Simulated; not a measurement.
# SrBe8C4: a trial structure relaxed, part 2 of 4

The task: take a trial cell of SrBe8C4 to zero force and stress.

DFT PBE, scalar-relativistic, plane waves, PAW. The steps go on from the part before.

## 4. Coarse relaxation

input.yaml reads:

```yaml
crystal:
  lattice:
    - [5.39344972, 0.0, 0.0]
    - [-2.69672486, 4.67086447, 0.0]
    - [0.0, 0.0, 8.80746699]
  atoms:
    - { symbol: Sr, position: [0.0, 0.0, 0.5] }
    - { symbol: Be, position: [0.01080973, 0.50540486, 0.71067667] }
    - { symbol: Be, position: [0.49459514, 0.50540486, 0.71067667] }
    - { symbol: Be, position: [0.49459514, 0.98919027, 0.71067667] }
    - { symbol: Be, position: [0.33333333, 0.66666667, 0.5] }
    - { symbol: Be, position: [0.66666667, 0.33333333, 0.0] }
    - { symbol: Be, position: [0.49459514, 0.98919027, 0.28932333] }
    - { symbol: Be, position: [0.49459514, 0.50540486, 0.28932333] }
    - { symbol: Be, position: [0.01080973, 0.50540486, 0.28932333] }
    - { symbol: C, position: [0.33333333, 0.66666667, 0.68749999] }
    - { symbol: C, position: [0.66666667, 0.33333333, 0.18749999] }
    - { symbol: C, position: [0.66666667, 0.33333333, 0.81250001] }
    - { symbol: C, position: [0.33333333, 0.66666667, 0.31250001] }
basis:
  ecutwfc: 420
kpoints:
  mp_grid: { grid: [6, 6, 2] }
hamiltonian:
  xc: pbe
scf:
  occupations: { method: gaussian, width: 0.1 }
  lower_state_search: "off"
output:
  forces: true
  stress: true
  eigenvalues: true
relax:
  adjacent_minimum: "off"
  f_tol: 0.04
  max_steps: 70
  cell: { stress_tol: 0.4 }
```

Started as:

```console
$ dft run input.yaml --threads 1 --pin off --max-ram 2560MiB --backend cpu --events-out ev --progress --plain --runs-dir out
```

Log:

```text
Warning: RAYON_NUM_THREADS=1 ignored (pool sized by the plan → 1); use --threads N
Engine: dft, aarch64-unknown-linux-gnu
Pseudopotentials: kind: paw
Pseudopotential: Sr, paw, valence charge 10, recommended cutoff 420 eV (normal), Sr.paw
Pseudopotential: Be, paw, valence charge 2, recommended cutoff 420 eV (normal), Be.paw
Pseudopotential: C, paw, valence charge 4, recommended cutoff 420 eV (normal), C.paw
Functional definition: PBE
  parameter kappa = 0.804
  parameter beta = 0.06672455060314922
  exchange = pbe_x(kappa = kappa, mu = beta*pi^2/3)
  correlation = pbe_c(beta = beta)
Crystal: 13 atoms, lattice volume = 221.878 Å³
Basis set: ecut = 420 eV, 4271 PW (Γ), exchange–correlation on 80×80×120 points (8 copies of the dense FFT grid, shifted against one another)
Bands: 34, of which v1, the nominal top of the filled ones, is band 21 counted from 1 (20 counted from 0)
Symmetry: 12 space group operations
Space group: P-6m2 (ITA 187), of the structure as read, at distance tolerance 6.1e-5 Å
k-points: 14 of 72 (time reversal used)
Non-local potential: Sr, projectors of the file, l = 0: 3, l = 1: 2, l = 2: 2
Non-local potential: Be, projectors of the file, l = 0: 2, l = 1: 2, l = 2: 1
Non-local potential: C, projectors of the file, l = 0: 2, l = 1: 2, l = 2: 1
PAW form: soft (Blöchl's): semilocal exchange-correlation on the pseudo side does not see the compensation charge
PAW one-centre angular grid: Sr, 110 points (default); XC on 64 Gauss nodes
PAW one-centre angular grid: Be, 110 points (default); XC on 64 Gauss nodes
PAW one-centre angular grid: C, 110 points (default); XC on 64 Gauss nodes
Initial density: superposition of atomic densities (neutral atoms: chi_scale 0, normalization atom), corrected by the library's trained network
Initial wavefunctions: pseudopotential atomic-orbital guess
Functional: x = pbe(κ = 0.804, μ = 0.2195149727645171), c = pbe(β = 0.06672455060314922)
SCF iter   1: F=—  HF=-5282.664308 eV  |F-HF|=—  |Δ(HF+E_count)|=         —  Δρ=6.66e-3  dr2=1.05e-1  ethr=1.77e-3  ⟨swp⟩=11.1  Hψ=3532  notcnv=0  defer=8
preconditioner: auto → LDOS  [metal: Δε(μ)=0.052 eV  Ē_g=8.033 eV  σ=0.100 eV  W_gap=0.28  n_scr=34 (ndim 8)  ℏωp=14.5 eV  f_vac=0.126  D(μ)=3.74/eV (n_scr^D=22)  β→1.0]
SCF iter   2: F=—  HF=-5282.646719 eV  |F-HF|=—  |Δ(HF+E_count)|=   1.76e-2  Δρ=1.60e-3  dr2=7.73e-3  ethr=2.51e-4  ⟨swp⟩=2.9  Hψ=939  notcnv=0  defer=59
SCF iter   3: F=—  HF=-5282.648359 eV  |F-HF|=—  |Δ(HF+E_count)|=   1.64e-3  Δρ=6.20e-4  dr2=1.60e-3  ethr=1.84e-5  ⟨swp⟩=3.0  Hψ=658  notcnv=0  defer=59
SCF iter   4: F=—  HF=-5282.648406 eV  |F-HF|=—  |Δ(HF+E_count)|=   4.75e-5  Δρ=2.79e-4  dr2=3.18e-4  ethr=3.82e-6  ⟨swp⟩=2.1  Hψ=524  notcnv=0  defer=59
SCF iter   5: F=—  HF=-5282.648387 eV  |F-HF|=—  |Δ(HF+E_count)|=   1.90e-5  Δρ=9.56e-5  dr2=3.26e-5  ethr=7.57e-7  ⟨swp⟩=2.2  Hψ=553  notcnv=0  defer=59
SCF iter   6: F=—  HF=-5282.648461 eV  |F-HF|=—  |Δ(HF+E_count)|=   7.35e-5  Δρ=2.26e-5  dr2=1.73e-6  ethr=7.76e-8  ⟨swp⟩=2.1  Hψ=617  notcnv=0  defer=59
SCF iter   7: F=—  HF=-5282.648461 eV  |F-HF|=—  |Δ(HF+E_count)|=   2.57e-7  Δρ=9.08e-6  dr2=2.37e-7  ethr=4.13e-9  ⟨swp⟩=2.0  Hψ=653  notcnv=0  defer=59
SCF iter   8: F=-5282.648461 eV  HF=-5282.648461 eV  |F-HF|=1.58e-8  |Δ(HF+E_count)|=   1.16e-8  Δρ=2.70e-6  dr2=3.38e-8  ethr=2.38e-10  ⟨swp⟩=13.0  Hψ=2693  notcnv=0
SCF 1 converged in 8 iterations: F = -5282.648461 eV  dr2 = 3.38e-8
relax step   1: F+E_penalty+E_count = -5282.64846095 eV  Δ(F+E_penalty+E_count) = +0.000e0 eV  max|allowed force component| = 4.472e0 eV/Å  Δτ_max = 0.0000 Å  P = +1.534 GPa  Ω = 221.878 Å³  (8 SCF iters, dr2 threshold 1.00e-7 eV, accepted)
Crystal: 13 atoms, lattice volume = 216.492 Å³
Initial density: handed on by an earlier stage of this run
Initial wavefunctions: those handed on with the density
SCF iter   1: F=—  HF=-5285.212554 eV  |F-HF|=—  |Δ(HF+E_count)|=         —  Δρ=2.21e-2  dr2=1.59e0  ethr=3.10e-3  ⟨swp⟩=7.9  Hψ=2383  notcnv=0  defer=2
preconditioner: auto → LDOS  [metal: Δε(μ)=0.041 eV  Ē_g=8.286 eV  σ=0.100 eV  W_gap=0.22  n_scr=34 (ndim 8)  ℏωp=14.7 eV  f_vac=0.099  D(μ)=3.34/eV (n_scr^D=22)  β→1.0]
SCF iter   2: F=—  HF=-5284.950010 eV  |F-HF|=—  |Δ(HF+E_count)|=   2.63e-1  Δρ=1.08e-2  dr2=3.10e-1  ethr=3.10e-3  ⟨swp⟩=2.7  Hψ=941  notcnv=0  defer=64
SCF iter   3: F=—  HF=-5284.897222 eV  |F-HF|=—  |Δ(HF+E_count)|=   5.28e-2  Δρ=1.60e-3  dr2=1.03e-2  ethr=7.38e-4  ⟨swp⟩=2.0  Hψ=776  notcnv=0  defer=64
SCF iter   4: F=—  HF=-5284.896166 eV  |F-HF|=—  |Δ(HF+E_count)|=   1.06e-3  Δρ=4.19e-4  dr2=1.25e-3  ethr=2.45e-5  ⟨swp⟩=2.3  Hψ=790  notcnv=0  defer=64
SCF iter   5: F=—  HF=-5284.895891 eV  |F-HF|=—  |Δ(HF+E_count)|=   2.74e-4  Δρ=1.41e-4  dr2=6.29e-5  ethr=2.99e-6  ⟨swp⟩=2.6  Hψ=623  notcnv=0  defer=64
SCF iter   6: F=—  HF=-5284.895893 eV  |F-HF|=—  |Δ(HF+E_count)|=   1.59e-6  Δρ=4.58e-5  dr2=1.42e-5  ethr=1.50e-7  ⟨swp⟩=2.1  Hψ=695  notcnv=0  defer=64
SCF iter   7: F=-5284.895892 eV  HF=-5284.895892 eV  |F-HF|=1.54e-8  |Δ(HF+E_count)|=   6.82e-7  Δρ=1.42e-5  dr2=6.22e-7  ethr=3.10e-9  ⟨swp⟩=11.9  Hψ=2775  notcnv=0
SCF 2 converged in 7 iterations: F = -5284.895892 eV  dr2 = 6.22e-7
relax step   2: F+E_penalty+E_count = -5284.89589242 eV  Δ(F+E_penalty+E_count) = -2.247e0 eV  max|allowed force component| = 1.976e0 eV/Å  Δτ_max = 0.1336 Å  P = +0.924 GPa  Ω = 216.492 Å³  energy of the carried Pulay correction = +3.283e-3 eV  (7 SCF iters, dr2 threshold 1.30e-6 eV, accepted)
Crystal: 13 atoms, lattice volume = 212.774 Å³
Basis set: ecut = 420 eV, 4177 PW (Γ), exchange–correlation on 80×80×120 points (8 copies of the dense FFT grid, shifted against one another)
SCF iter   1: F=—  HF=-5286.224680 eV  |F-HF|=—  |Δ(HF+E_count)|=         —  Δρ=3.03e-2  dr2=2.71e0  ethr=3.10e-3  ⟨swp⟩=8.0  Hψ=2483  notcnv=0
preconditioner: auto → LDOS  [insulator: Δε(μ)=0.109 eV  Ē_g=8.575 eV  σ=0.100 eV  W_gap=0.53  n_scr=36 (ndim 8)  ℏωp=14.8 eV  f_vac=0.077  D(μ)=2.25/eV (n_scr^D=4)  ε∞_Penn≈4.0  β→1.0]
SCF iter   2: F=—  HF=-5286.028292 eV  |F-HF|=—  |Δ(HF+E_count)|=   1.96e-1  Δρ=2.26e-2  dr2=1.65e0  ethr=3.10e-3  ⟨swp⟩=2.9  Hψ=993  notcnv=0  defer=81
SCF iter   3: F=—  HF=-5285.628520 eV  |F-HF|=—  |Δ(HF+E_count)|=   4.00e-1  Δρ=1.88e-3  dr2=1.09e-2  ethr=3.10e-3  ⟨swp⟩=2.1  Hψ=729  notcnv=0  defer=81
SCF iter   4: F=—  HF=-5285.628163 eV  |F-HF|=—  |Δ(HF+E_count)|=   3.57e-4  Δρ=3.32e-4  dr2=4.36e-4  ethr=2.58e-5  ⟨swp⟩=2.5  Hψ=841  notcnv=0  defer=78
SCF iter   5: F=—  HF=-5285.627921 eV  |F-HF|=—  |Δ(HF+E_count)|=   2.42e-4  Δρ=1.01e-4  dr2=3.99e-5  ethr=1.04e-6  ⟨swp⟩=2.0  Hψ=576  notcnv=0  defer=78
SCF iter   6: F=—  HF=-5285.627927 eV  |F-HF|=—  |Δ(HF+E_count)|=   6.40e-6  Δρ=3.54e-5  dr2=4.05e-6  ethr=9.50e-8  ⟨swp⟩=2.0  Hψ=671  notcnv=0  defer=78
SCF iter   7: F=-5285.627928 eV  HF=-5285.627928 eV  |F-HF|=4.34e-8  |Δ(HF+E_count)|=   9.09e-7  Δρ=9.61e-6  dr2=2.94e-7  ethr=3.10e-9  ⟨swp⟩=12.8  Hψ=2793  notcnv=0
SCF 3 converged in 7 iterations: F = -5285.627928 eV  dr2 = 2.94e-7
relax step   3: F+E_penalty+E_count = -5285.62792798 eV  Δ(F+E_penalty+E_count) = -7.320e-1 eV  max|allowed force component| = 1.687e0 eV/Å  Δτ_max = 0.1950 Å  P = +1.726 GPa  Ω = 212.774 Å³  energy of the carried Pulay correction = +5.598e-3 eV  (7 SCF iters, dr2 threshold 1.30e-6 eV, accepted)
[... 13 lines left out ...]
relax step   4: F+E_penalty+E_count = -5285.92620805 eV  Δ(F+E_penalty+E_count) = -2.983e-1 eV  max|allowed force component| = 3.268e-1 eV/Å  Δτ_max = 0.1165 Å  P = -1.536 GPa  Ω = 216.945 Å³  energy of the carried Pulay correction = +3.004e-3 eV  (8 SCF iters, dr2 threshold 1.30e-6 eV, accepted)
[... 12 lines left out ...]
relax step   5: F+E_penalty+E_count = -5285.97009436 eV  Δ(F+E_penalty+E_count) = -4.389e-2 eV  max|allowed force component| = 2.030e-1 eV/Å  Δτ_max = 0.0352 Å  P = -0.098 GPa  Ω = 213.316 Å³  energy of the carried Pulay correction = +5.258e-3 eV  (6 SCF iters, dr2 threshold 1.30e-6 eV, accepted)
[... 10 lines left out ...]
relax step   6: F+E_penalty+E_count = -5285.97849154 eV  Δ(F+E_penalty+E_count) = -8.397e-3 eV  max|allowed force component| = 1.257e-1 eV/Å  Δτ_max = 0.0132 Å  P = +0.099 GPa  Ω = 211.728 Å³  energy of the carried Pulay correction = +6.256e-3 eV  (5 SCF iters, dr2 threshold 1.30e-6 eV, accepted)
[... 9 lines left out ...]
relax step   7: F+E_penalty+E_count = -5285.98067558 eV  Δ(F+E_penalty+E_count) = -2.184e-3 eV  max|allowed force component| = 3.541e-2 eV/Å  Δτ_max = 0.0053 Å  P = +0.027 GPa  Ω = 211.742 Å³  energy of the carried Pulay correction = +6.247e-3 eV  (5 SCF iters, dr2 threshold 9.88e-7 eV, accepted)
Basis set: ecut = 420 eV, 4167 PW (Γ), exchange–correlation on 72×72×144 points (8 copies of the dense FFT grid, shifted against one another)
Initial wavefunctions: pseudopotential atomic-orbital guess (no wavefunctions were taken with the density)
iter 1 solved again at ethr=3.92e-6 eV; its pass at ethr=3.10e-3 eV (dr2=1.64e-3 eV) is discarded
SCF iter   1: F=—  HF=-5285.992355 eV  |F-HF|=—  |Δ(HF+E_count)|=         —  Δρ=3.54e-4  dr2=3.09e-5  ethr=3.92e-6  ⟨swp⟩=3.0  Hψ=4311  notcnv=0
preconditioner: auto → LDOS  [insulator: Δε(μ)=0.165 eV  Ē_g=8.482 eV  σ=0.100 eV  W_gap=0.69  n_scr=36 (ndim 8)  ℏωp=14.9 eV  f_vac=0.077  D(μ)=1.39/eV (n_scr^D=2)  ε∞_Penn≈4.1  β→1.0]
SCF iter   2: F=—  HF=-5285.992607 eV  |F-HF|=—  |Δ(HF+E_count)|=   2.52e-4  Δρ=4.91e-5  dr2=6.47e-6  ethr=7.35e-8  ⟨swp⟩=2.0  Hψ=727  notcnv=0
SCF iter   3: F=—  HF=-5285.992599 eV  |F-HF|=—  |Δ(HF+E_count)|=   7.66e-6  Δρ=3.27e-5  dr2=3.50e-6  ethr=1.54e-8  ⟨swp⟩=2.0  Hψ=713  notcnv=0
SCF iter   4: F=—  HF=-5285.992598 eV  |F-HF|=—  |Δ(HF+E_count)|=   6.58e-7  Δρ=1.39e-5  dr2=5.60e-7  ethr=8.33e-9  ⟨swp⟩=2.1  Hψ=698  notcnv=0
SCF iter   5: F=—  HF=-5285.992598 eV  |F-HF|=—  |Δ(HF+E_count)|=   1.30e-7  Δρ=3.03e-6  dr2=3.03e-8  ethr=1.33e-9  ⟨swp⟩=2.4  Hψ=697  notcnv=0
SCF iter   6: F=-5285.992598 eV  HF=-5285.992598 eV  |F-HF|=1.65e-10  |Δ(HF+E_count)|=   4.48e-9  Δρ=2.78e-7  dr2=3.12e-10  ethr=1.98e-11  ⟨swp⟩=6.7  Hψ=2053  notcnv=0
SCF 8 converged in 6 iterations: F = -5285.992598 eV  dr2 = 3.12e-10
relax step   8: F+E_penalty+E_count = -5285.99259806 eV  Δ(F+E_penalty+E_count) = -1.192e-2 eV  max|allowed force component| = 2.903e-2 eV/Å  Δτ_max = 0.0000 Å  P = +0.080 GPa  Ω = 211.742 Å³  stress off target by 3.38e-1 GPa  SCF on the basis re-selected at this cell (its energy is not comparable with the rows above)  (6 SCF iters)
basis re-selected at this cell: Δ(F+E_penalty+E_count) = -1.192e-2 eV, ΔP = +0.053 GPa vs the last step (what re-selecting the basis moved, of the pressure what is left beyond the Pulay correction that the steps carried, after the strain that the cell walked since its last selection, with what the two solves' SCF thresholds leave and, on support functions, any second-order correction that the steps lacked; it is no measure of the basis error at this ecutwfc). The dense FFT grid was sized anew with the basis: this SCF ran on 36×36×72 points, the steps before it on 40×40×60, so part of this shift can come from that change (see relax.cell in the input reference). This SCF's stress stands 3.38e-1 GPa from its target on what of the cell is left free (relax.cell.stress_tol is 4.00e-1 GPa) and its largest allowed force component is 2.90e-2 eV/Å (relax.f_tol is 4.00e-2 eV/Å): within both
SCF converged after 6 iterations
Free energy (F): -5285.992598 eV
Harris-Foulkes:  -5285.992598 eV  (|F-HF|=1.65e-10)
Internal energy: -5285.985661 eV  (E = F + TS)
E sigma→0 (E₀):  -5285.989129 eV
Entropy (-TS):   -0.006937 eV (-0.534 meV/atom)
Fermi energy:    4.369317 eV
--- Per-component energies (eV) ---
  E_band       = -206.835152
  E_kinetic    = 754.608257
  E_local      = -1951.926491  (includes V_loc(G=0)·N_el)
  E_nonlocal   = 352.711195
  E_hartree    = 636.062838
  E_xc         = -515.567776
  E_vxc        = -555.234702  (∫ρ·V_xc dr)
  E_paw        = -3568.796748  (= ΣΔE_a)
  E_vpaw       = -79.118616  (= ΣTr[D̂ρ^β])
  E_aug_tail   = 0.000027  (compensation charges beyond the density's cutoff)
  E_ewald      = -993.076963
  E_smearing   = -0.006937  (= −TS)
  E_closure    = -0.000000  (closes the sum)
  Σ components = -5285.992598   (vs F -5285.992598, Δ=0.00e0)
--- Forces (eV/Å), atoms counted from 1 ---
  atom   1  Sr     0.00000000     0.00000000    -0.00000000
  atom   2  Be     0.00924120     0.00533541    -0.01677607
  atom   3  Be    -0.00924120     0.00533541    -0.01677607
  atom   4  Be     0.00000000    -0.01067081    -0.01677607
  atom   5  Be     0.00000000     0.00000000    -0.00000000
  atom   6  Be     0.00000000    -0.00000000     0.00000000
  atom   7  Be     0.00000000    -0.01067081     0.01677607
  atom   8  Be    -0.00924120     0.00533541     0.01677607
  atom   9  Be     0.00924120     0.00533541     0.01677607
  atom  10  C     -0.00000000     0.00000000     0.02103102
  atom  11  C      0.00000000    -0.00000000    -0.02902599
  atom  12  C      0.00000000    -0.00000000     0.02902599
  atom  13  C     -0.00000000     0.00000000    -0.02103102
  max |Σ_I F_I| component: 6.48e-17 eV/Å
--- Stress (GPa, compression-positive) ---
       -0.049231       0.000000      -0.000000
        0.000000      -0.049231      -0.000000
       -0.000000      -0.000000       0.338498
  P = ⅓ Tr σ = 0.0800 GPa (0.800 kbar)
--- Band table (eV; the first three rows and the last of 14) ---
  k-point 0: bands = ["-32.3321", "-14.3801", "-14.3559", "-14.3559", "-8.1453", "-7.9270", "-7.3341", "-7.2355", "-1.6841", "-0.6841", "-0.4591", "-0.4591", "-0.2753", "0.1337", "0.1337", "0.3184", "0.4447", "0.4447", "0.9629", "0.9629", "3.7216", "4.5540", "4.5540", "5.4757", "5.4757", "5.8071", "5.8318", "5.9838", "6.6186", "7.0560", "7.0560", "8.3790", "8.3790", "8.6118"]
  k-point 1: bands = ["-32.3321", "-14.3801", "-14.3559", "-14.3559", "-8.1326", "-7.9453", "-7.3189", "-7.2457", "-1.5423", "-1.0291", "-0.4547", "-0.4547", "0.0509", "0.0834", "0.0834", "0.1643", "0.5502", "0.5502", "0.8941", "0.8941", "4.0965", "4.7633", "4.7633", "5.0953", "5.1795", "5.1795", "5.9322", "6.2418", "6.4160", "7.2669", "7.2669", "8.0990", "8.0990", "8.9275"]
  k-point 2: bands = ["-32.3319", "-14.3771", "-14.3688", "-14.3588", "-8.0948", "-7.9107", "-7.3341", "-7.2391", "-1.6407", "-0.7932", "-0.6933", "-0.5047", "-0.2133", "-0.1876", "0.0089", "0.3925", "0.4046", "0.4750", "1.0373", "1.0537", "4.1132", "4.2602", "4.8163", "5.4412", "5.7522", "5.8600", "6.0289", "6.5345", "6.8760", "7.1363", "7.1726", "8.2010", "8.4756", "8.6475"]
  k-point 13: bands = ["-32.3309", "-14.3982", "-14.3844", "-14.3667", "-7.9051", "-7.8487", "-7.3402", "-7.2584", "-1.3897", "-1.1288", "-1.0155", "-0.9748", "-0.8784", "-0.7448", "0.2825", "0.4944", "0.4974", "0.7766", "0.8832", "0.9201", "4.5697", "5.0396", "5.4311", "6.0506", "6.1417", "6.4379", "6.4518", "6.8200", "7.2260", "7.4138", "8.0319", "8.2634", "8.8022", "8.9930"]
--- Relaxed structure (7 steps of the walk, 7 accepted, 1 SCFs on fresh bases) ---
  F+E_penalty+E_count = -5285.99259806 eV   max|allowed force component| = 2.903e-2 eV/Å   (the final SCF, on the basis selected at the relaxed cell)
  cell:  # Å, volume = 211.7415 Å³
    - [5.016689473308002, 1.944582952522096e-33, 1.2582595575142975e-33]
    - [-2.508344736654001, 4.344580526782705, 2.8678218572982727e-18]
    - [2.0547293652165113e-33, 5.407617048060728e-18, 9.714958834036185]
  atoms:
    - { symbol: Sr, position: [-4.7464638975568245e-17, 3.639856498350359e-17, 0.49999999999999994] }
    - { symbol: Be, position: [-0.0036276869211780143, 0.49818615653941106, 0.7494058511968616] }
    - { symbol: Be, position: [0.5018138434605891, 0.49818615653941106, 0.7494058511968616] }
    - { symbol: Be, position: [0.501813843460589, 1.003627686921178, 0.7494058511968616] }
    - { symbol: Be, position: [0.3333333333333333, 0.6666666666666667, 0.49999999999999994] }
    - { symbol: Be, position: [0.6666666666666666, 0.3333333333333333, 1.0454059560903736e-18] }
    - { symbol: Be, position: [0.501813843460589, 1.003627686921178, 0.2505941488031381] }
    - { symbol: Be, position: [0.5018138434605891, 0.49818615653941106, 0.2505941488031381] }
    - { symbol: Be, position: [-0.003627686921178014, 0.49818615653941106, 0.2505941488031381] }
    - { symbol: C, position: [0.3333333333333333, 0.6666666666666667, 0.6677951568014596] }
    - { symbol: C, position: [0.6666666666666666, 0.3333333333333333, 0.16805214368633994] }
    - { symbol: C, position: [0.6666666666666666, 0.3333333333333333, 0.8319478563136601] }
    - { symbol: C, position: [0.3333333333333333, 0.6666666666666667, 0.3322048431985402] }
```

It took 70 s on 1 thread of Arm Neoverse V2, shared host; peak memory 0.43 GiB.

Relaxation path:

```
step  E - E(step 1) (eV/cell)  largest force component (eV/Å)  pressure (GPa)  volume (Å³)
   1                   0.0000                          4.4716            1.53       221.88
   2                  -2.2474                          1.9757            0.92       216.49
   3                  -2.9795                          1.6869            1.73       212.77
   4                  -3.2777                          0.3268           -1.54       216.94
   5                  -3.3216                          0.2030           -0.10       213.32
   6                  -3.3300                          0.1257            0.10       211.73
   7                  -3.3322                          0.0354            0.03       211.74
   8                  -3.3441                          0.0290            0.08       211.74
```

Step 1 is the start. Step 8 repeats the geometry before it on a plane-wave basis chosen anew for that cell, so its energy need not be comparable with the rows above.

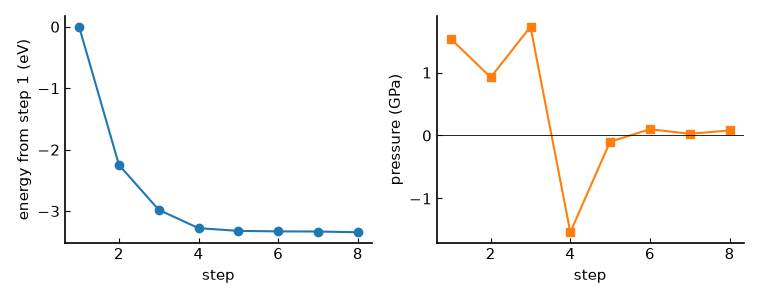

Energy and pressure along the relaxation.

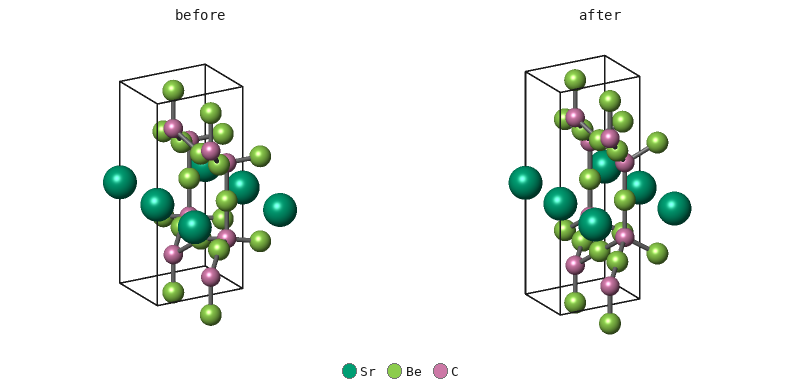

Before and after, at one scale.

|  | before | after | change |
| --- | --- | --- | --- |
| a (Å) | 5.393 | 5.017 | -7.0 % |
| b (Å) | 5.393 | 5.017 | -7.0 % |
| c (Å) | 8.807 | 9.715 | +10.3 % |
| volume (Å³/atom) | 17.07 | 16.29 | -4.6 % |
| shortest distance (Å) | 1.520 | 1.630 | +7.2 % |
| space group (0.01 Å) | P-6m2 | P-6m2 | same |

The run keeps the 12 symmetry operations of the start, so it could not have lowered the symmetry.

[end of part 2 of 4]
